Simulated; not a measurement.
# AlGaN2: random occupations of a lattice, part 3 of 4

The task, for AlGaN2: place the elements on a lattice in several ways and compare the relaxed cells.

DFT PBE, scalar-relativistic, plane waves, PAW. Earlier steps stand in the parts before.

## (10) The output, continued: elements placed on the zinc blende lattice with unlike neighbours

Output, continued:

```text
basis re-selected at this cell: Δ(F+E_penalty+E_count) = -1.506e-2 eV, ΔP = +0.100 GPa vs the last step (what re-selecting the basis moved, of the pressure what is left beyond the Pulay correction that the steps carried, after the strain that the cell walked since its last selection, with what the two solves' SCF thresholds leave and, on support functions, any second-order correction that the steps lacked; it is no measure of the basis error at this ecutwfc). This SCF's stress stands 1.57e-1 GPa from its target on what of the cell is left free (relax.cell.stress_tol is 3.00e-1 GPa) and its largest allowed force component is 2.39e-3 eV/Å (relax.f_tol is 4.00e-2 eV/Å): within both
SCF converged after 5 iterations
Free energy (F): -25460.577332 eV
Harris-Foulkes:  -25460.577332 eV  (|F-HF|=2.19e-8)
Internal energy: -25460.577332 eV  (E = F + TS)
E sigma→0 (E₀):  -25460.577332 eV
Fermi energy:    9.640691 eV
--- Per-component energies (eV) ---
  E_band       = -30.408914
  E_kinetic    = 2022.608243
  E_local      = -12461.190041  (includes V_loc(G=0)·N_el)
  E_nonlocal   = 2648.025516
  E_hartree    = 5634.782654
  E_xc         = -1149.750323
  E_vxc        = -1206.006446  (∫ρ·V_xc dr)
  E_paw        = -13577.187463  (= ΣΔE_a)
  E_vpaw       = -2303.411110  (= ΣTr[D̂ρ^β])
  E_aug_tail   = 0.000673  (compensation charges beyond the density's cutoff)
  E_ewald      = -8577.866592
  E_smearing   = -0.000000  (= −TS)
  E_closure    = 0.000000  (closes the sum)
  Σ components = -25460.577332   (vs F -25460.577332, Δ=0.00e0)
--- Forces (eV/Å), atoms counted from 1 ---
  atom   1  N     -0.00084806    -0.00018156     0.00090621
  atom   2  N     -0.00000213    -0.00010579    -0.00123727
  atom   3  N     -0.00045895     0.00001310     0.00060442
  atom   4  N     -0.00021847    -0.00129133    -0.00010676
  atom   5  N      0.00076111    -0.00077322    -0.00073908
  atom   6  N     -0.00058510    -0.00005046     0.00009783
  atom   7  N      0.00019538    -0.00058437    -0.00030793
  atom   8  N      0.00033128    -0.00135731    -0.00140449
  atom   9  N     -0.00145461    -0.00101444    -0.00064382
  atom  10  N      0.00071401    -0.00088837     0.00036064
  atom  11  Al    -0.00026227    -0.00087462     0.00033468
  atom  12  Al    -0.00015157     0.00056264    -0.00042491
  atom  13  Al     0.00039538    -0.00004527    -0.00037573
  atom  14  Al    -0.00080531    -0.00036463     0.00208633
  atom  15  Al    -0.00059354    -0.00046801    -0.00014719
  atom  16  Ga    -0.00037319     0.00239035    -0.00025978
  atom  17  Ga     0.00098821     0.00207195     0.00043159
  atom  18  Ga     0.00169003     0.00059074    -0.00074656
  atom  19  Ga    -0.00128233     0.00226902     0.00033366
  atom  20  Ga     0.00193505     0.00007405     0.00127247
  max |Σ_I F_I| component: 3.43e-5 eV/Å
--- Stress (GPa, compression-positive) ---
        0.089539      -0.004435      -0.007195
       -0.004435       0.090823       0.004731
       -0.007197       0.004728       0.156066
  P = ⅓ Tr σ = 0.1121 GPa (1.121 kbar)
--- Band table (eV; the first three rows and the last of 9) ---
  k-point 0: bands = ["-7.1420", "-6.6242", "-6.2739", "-6.1403", "-6.0167", "-5.9494", "-5.9311", "-5.9262", "-5.9077", "-5.6647", "-4.9959", "-4.9907", "-4.9742", "-4.9672", "-4.9610", "-4.9365", "-4.9230", "-4.8913", "-4.8801", "-4.8639", "-4.8556", "-4.8476", "-4.8410", "-4.8173", "-4.8065", "-4.8009", "-4.7869", "-4.3166", "-4.0340", "-3.8405", "-3.7010", "-3.6535", "-3.5007", "-3.4936", "-3.2978", "1.7874", "1.8132", "2.4193", "2.5605", "2.8491", "3.2344", "3.3375", "3.5492", "4.0859", "4.6066", "4.8455", "4.9768", "5.0344", "5.2413", "5.2823", "5.4326", "5.9555", "6.2901", "6.3318", "6.5343", "6.8329", "6.9458", "6.9609", "7.1819", "7.2377", "7.3942", "7.4497", "7.8485", "7.9367", "8.0102", "11.2712", "11.8111", "13.1412", "13.5061", "13.9056", "14.1753", "14.2528", "14.7020", "14.7228", "15.0840", "15.5248", "15.6962", "16.1147", "16.4684", "16.6483", "16.7667", "17.3695", "17.8747", "18.1916", "18.4389"]
  k-point 1: bands = ["-6.8417", "-6.4665", "-6.2808", "-6.2055", "-6.0667", "-5.9911", "-5.9469", "-5.9370", "-5.9197", "-5.6531", "-4.9958", "-4.9905", "-4.9651", "-4.9584", "-4.9375", "-4.9270", "-4.9133", "-4.9011", "-4.8784", "-4.8683", "-4.8560", "-4.8445", "-4.8301", "-4.8056", "-4.7987", "-4.7846", "-4.7253", "-4.4846", "-4.2378", "-4.0713", "-3.8075", "-3.7596", "-3.6280", "-3.5742", "-3.3922", "2.2719", "2.6588", "2.7069", "2.9159", "3.0048", "3.2300", "3.3937", "3.5151", "4.2363", "4.5656", "4.7034", "4.8534", "5.1900", "5.4829", "5.7011", "5.8516", "5.8613", "5.9489", "6.0329", "6.2492", "6.6249", "6.6811", "6.7300", "6.8664", "6.9497", "7.0790", "7.1134", "7.4466", "7.5583", "7.8657", "12.4891", "13.0415", "13.3994", "13.6805", "13.8198", "14.1507", "14.3018", "14.3577", "14.4134", "14.8577", "15.4975", "15.6269", "15.9679", "16.5540", "16.7632", "17.1290", "17.4493", "17.5137", "17.7534", "17.9861"]
  k-point 2: bands = ["-6.8417", "-6.4665", "-6.2808", "-6.2055", "-6.0666", "-5.9912", "-5.9469", "-5.9371", "-5.9196", "-5.6531", "-4.9958", "-4.9905", "-4.9652", "-4.9584", "-4.9375", "-4.9270", "-4.9133", "-4.9011", "-4.8783", "-4.8683", "-4.8560", "-4.8445", "-4.8301", "-4.8055", "-4.7987", "-4.7845", "-4.7253", "-4.4847", "-4.2377", "-4.0711", "-3.8075", "-3.7596", "-3.6280", "-3.5743", "-3.3923", "2.2719", "2.6587", "2.7070", "2.9159", "3.0048", "3.2300", "3.3938", "3.5150", "4.2366", "4.5656", "4.7032", "4.8533", "5.1900", "5.4828", "5.7011", "5.8516", "5.8615", "5.9488", "6.0330", "6.2495", "6.6247", "6.6807", "6.7301", "6.8665", "6.9499", "7.0790", "7.1136", "7.4465", "7.5581", "7.8658", "12.4891", "13.0413", "13.3994", "13.6809", "13.8198", "14.1502", "14.3014", "14.3577", "14.4136", "14.8579", "15.4980", "15.6269", "15.9680", "16.5540", "16.7632", "17.1293", "17.4494", "17.5135", "17.7534", "17.9859"]
  k-point 8: bands = ["-6.4659", "-6.3709", "-6.3347", "-6.1974", "-6.1556", "-6.0540", "-5.9801", "-5.9391", "-5.9171", "-5.7010", "-4.9796", "-4.9700", "-4.9549", "-4.9387", "-4.9254", "-4.9170", "-4.8985", "-4.8917", "-4.8870", "-4.8696", "-4.8393", "-4.8338", "-4.8167", "-4.8025", "-4.7811", "-4.7441", "-4.6655", "-4.5745", "-4.3960", "-4.3015", "-4.0446", "-3.9079", "-3.5852", "-3.5397", "-3.4486", "2.0976", "2.4028", "2.8372", "2.8965", "3.1569", "3.5048", "3.8131", "4.1604", "4.1951", "4.5093", "4.6473", "5.1044", "5.2648", "5.3866", "5.5476", "5.8305", "5.9719", "6.0410", "6.2266", "6.5195", "6.5747", "6.6110", "6.6973", "6.7606", "7.0351", "7.0918", "7.1752", "7.2759", "7.3824", "7.4157", "12.6200", "13.0560", "13.2128", "13.4824", "13.7026", "13.8881", "14.2966", "14.6108", "14.6754", "14.7291", "15.7838", "15.8380", "15.9703", "16.0901", "16.1930", "16.9149", "17.0992", "17.2099", "17.3437", "17.6950"]
--- Relaxed structure (4 steps of the walk, 4 accepted, 1 SCFs on fresh bases) ---
  F+E_penalty+E_count = -25460.57733203 eV   max|allowed force component| = 2.392e-3 eV/Å   (the final SCF, on the basis selected at the relaxed cell)
  cell:  # Å, volume = 223.8444 Å³
    - [2.2366762255057533, 2.2367019910629122, 4.4746713371984415]
    - [-2.236501094479047, -2.2367002387250223, 4.474582895516144]
    - [6.709750117124494, -4.473342146094079, 2.237444030279731]
  atoms:
    - { symbol: N, position: [0.5717300084272146, 0.8792789517796731, 0.5937751374246912] }
    - { symbol: N, position: [0.4669499094853629, 0.3790117538231869, 0.8054874066626739] }
    - { symbol: N, position: [0.9845247639341831, 0.8663007349607924, 0.7951770000076005] }
    - { symbol: N, position: [0.38030203261153417, 0.8638165823606512, 0.0002936495987132892] }
    - { symbol: N, position: [0.7794106407457329, 0.8663098014874826, 0.2054130966300564] }
    - { symbol: N, position: [0.6858748634947247, 0.36607520069382987, 0.3937576186412849] }
    - { symbol: N, position: [0.16520315622394682, 0.8792980616514976, 0.40681770538303846] }
    - { symbol: N, position: [0.07935199663205716, 0.3660776475853311, 0.6068352275144652] }
    - { symbol: N, position: [0.8713609584243001, 0.38179306177682826, 1.0003045135504767] }
    - { symbol: N, position: [0.27213422888410566, 0.37900586530531993, 0.1951059668665259] }
    - { symbol: Al, position: [0.20032732806535714, 0.9976957575248626, 0.6007949909693276] }
    - { symbol: Al, position: [0.09966434184766632, 0.49764482933295107, 0.8020654812479067] }
    - { symbol: Al, position: [0.8008169133986689, 0.9977080823434846, 0.39980205420126963] }
    - { symbol: Al, position: [0.5015029282368251, 0.4969778740832107, 0.0003044383403074367] }
    - { symbol: Al, position: [0.901427610222066, 0.49763887382244687, 0.19854088135407236] }
    - { symbol: Ga, position: [0.6017427428465623, 0.9978905315392306, 0.79844142220572] }
    - { symbol: Ga, position: [1.0005380690274865, 0.9979275273246997, 0.00029698601352181806] }
    - { symbol: Ga, position: [0.3998936724133326, 0.9978954567127643, 0.2021573834992642] }
    - { symbol: Ga, position: [0.30035429431379507, 0.49774419409078513, 0.4008740799995909] }
    - { symbol: Ga, position: [0.700928211565075, 0.4977334459009717, 0.5997257357894926] }
```

Wall time 14 s (4 threads of Intel Xeon 6975P-C (Granite Rapids), shared host); peak memory 0.79 GiB.

Step by step:

| step | energy from step 1 (eV/cell) | largest force component (eV/Å) | pressure (GPa) | volume (Å³) |
| --- | --- | --- | --- | --- |
| 1 | 0.0000 | 1.9064 | 4.56 | 219.65 |
| 2 | -0.5092 | 0.9749 | 1.49 | 222.38 |
| 3 | -0.6727 | 0.0299 | -0.13 | 224.01 |
| 4 | -0.6737 | 0.0023 | 0.01 | 223.84 |
| 5 | -0.6887 | 0.0024 | 0.11 | 223.84 |

Step 1 is the start. Step 5 repeats the geometry before on a plane-wave basis chosen anew for that cell, so the energy can jump there without any move; the table keeps such jumps.

| input's cell | before | after | change |
| --- | --- | --- | --- |
| a (Å) | 5.445 | 5.480 | +0.6 % |
| b (Å) | 5.445 | 5.480 | +0.6 % |
| c (Å) | 8.317 | 8.369 | +0.6 % |
| γ (°) | 70.53 | 70.51 | -0.02° |
| volume (Å³/atom) | 10.98 | 11.19 | +1.9 % |

The largest move, 0.09 Å, apart from the change of the cell, is shared by several atoms, N8 among them.

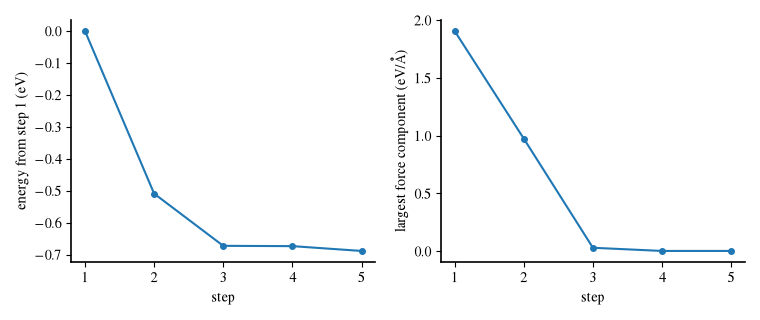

Energy and largest force along the relaxation.

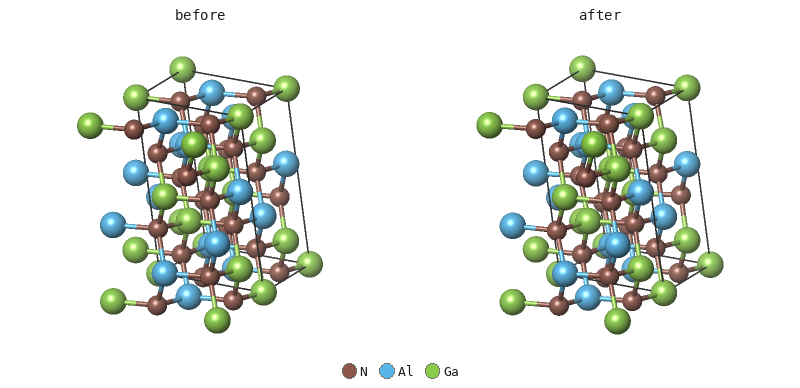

Before and after, at one scale, seen slightly off an axis. 2×1×1 cells are drawn; atoms on the faces stand again on the opposite ones.

(Part 3 of 4 ends here.)
